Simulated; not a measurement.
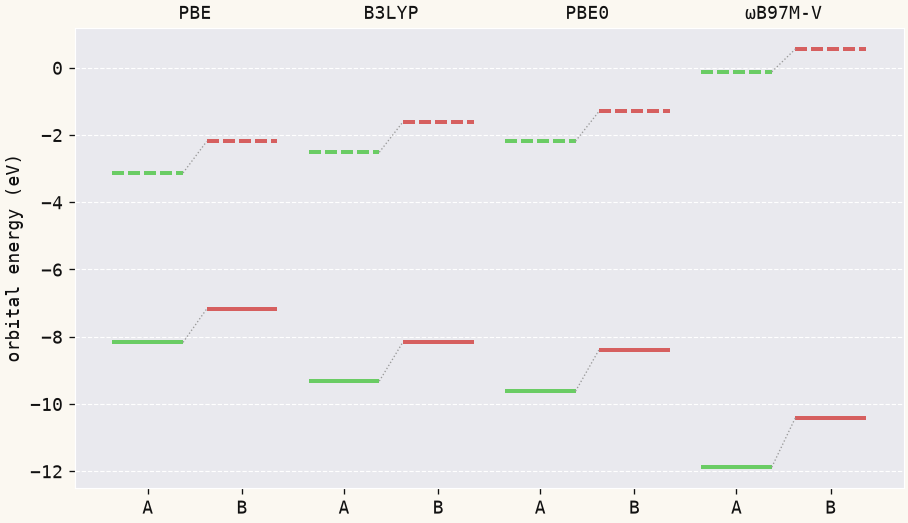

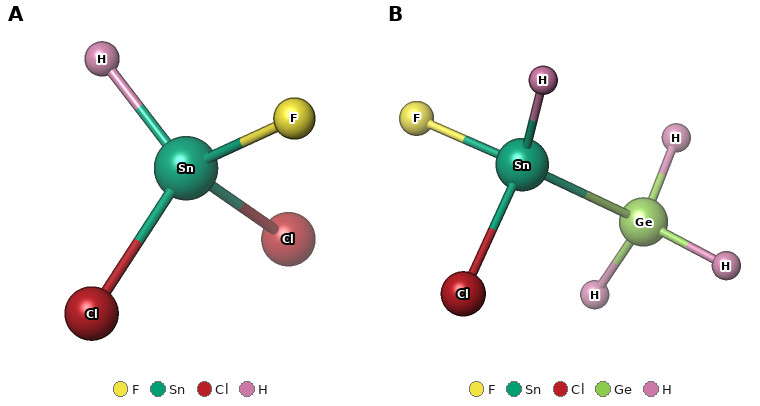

One change: A, SnHCl₂F (SMILES [F][SnH]([Cl])[Cl]), becomes B, SnGeH₄ClF (SMILES [F][Sn@@H]([Cl])[GeH3]). Cl on Sn is replaced by GeH₃. HOMO (solid) and LUMO (dashed) computed in def2-TZVPP at PBE0-D4/def2-TZVP geometries, both minima by their frequencies, gas phase. Empty levels above zero depend strongly on the basis.

### What does the change do to HOMO and LUMO?

PBE: the HOMO rises by 0.99 eV, the LUMO rises by 0.93 eV, and the separation goes from 5.04 to 4.98 eV. B3LYP: the HOMO rises by 1.16 eV, the LUMO rises by 0.90 eV, and the separation goes from 6.81 to 6.55 eV. PBE0: the HOMO rises by 1.24 eV, the LUMO rises by 0.89 eV, and the separation goes from 7.44 to 7.09 eV. ωB97M-V: the HOMO rises by 1.47 eV, the LUMO rises by 0.68 eV, and the separation goes from 11.76 to 10.97 eV.

### Do the functionals agree on the effect?

They agree on the direction for both levels; the HOMO shift lies between 0.99 and 1.47 eV and the LUMO shift between 0.68 and 0.93 eV, while the separations themselves differ by up to 6.7 eV between functionals.

Known limits of this run: core potentials past krypton; spin-orbit coupling is left out, and with Sn it can shift these values.
